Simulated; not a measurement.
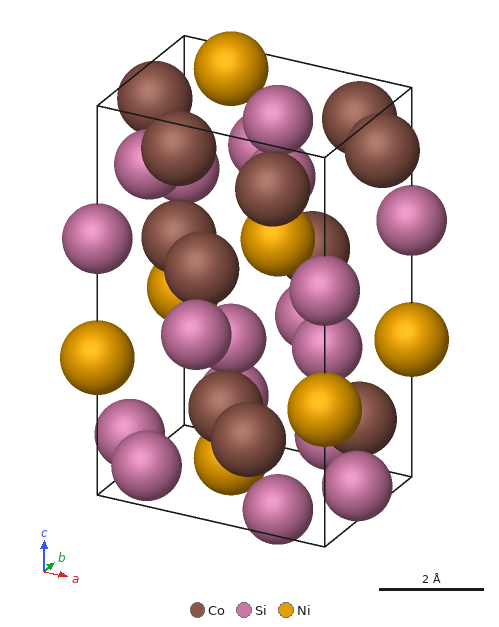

The image is a spheres-only drawing of a crystal, viewed slightly off an axis. Thin lines show the conventional unit cell, with boundary atoms drawn in all their periodic places.

Co3Si4Ni, space group R3 (No. 146), a = 6.279 Å, b = 6.279 Å, c = 7.728 Å, α = 90.00°, β = 90.00°, γ = 120.00°. The cell started as a structure type filled with these elements by a generator (whether the compound takes this form wasn't checked). Earlier steps of the study may have refined or changed the cell and positions. The program was used for an electronic-structure calculation on it.

This one geometry was computed with an electronic-structure code (DFT, plane waves, PAW) at three levels of theory: LDA, r2SCAN and PBE.

> Which level gives the highest pressure at this volume, and what does that say about its equilibrium volume?

Highest: PBE (0.0 GPa), which points to the largest equilibrium volume. Lowest, with the smallest volume: LDA (-12.2 GPa). Levels within 0.5 GPa of each other can't be told apart.

> How does the band gap change with the level of theory?

All levels give a metal.

> Collect the results in a table.

| level | cutoff (eV) | k-mesh of the run's cell | gap (eV) | pressure (GPa) |
| --- | --- | --- | --- | --- |
| LDA | 420 | 12×12×12 | metal | -12.2 |
| r2SCAN | 500 | 12×12×12 | metal | -7.3 |
| PBE | 420 | 12×12×12 | metal | 0.0 |

Gaps are taken on the k-mesh, the band path or extra points of each run.

Wall times with 8 atoms in the input: LDA single point, 2.7 min; PBE single point, 3.4 min; r2SCAN single point, 4.6 min. They ran on 4 threads of Intel Xeon at 2.7 GHz. Launch command: `dft run input.yaml --threads 4 --pin off --max-ram 8192MiB --backend cpu --events-out ev --progress --plain --runs-dir out`. This isn't a like-for-like benchmark. The hosts were shared with other jobs. The program was a development build.
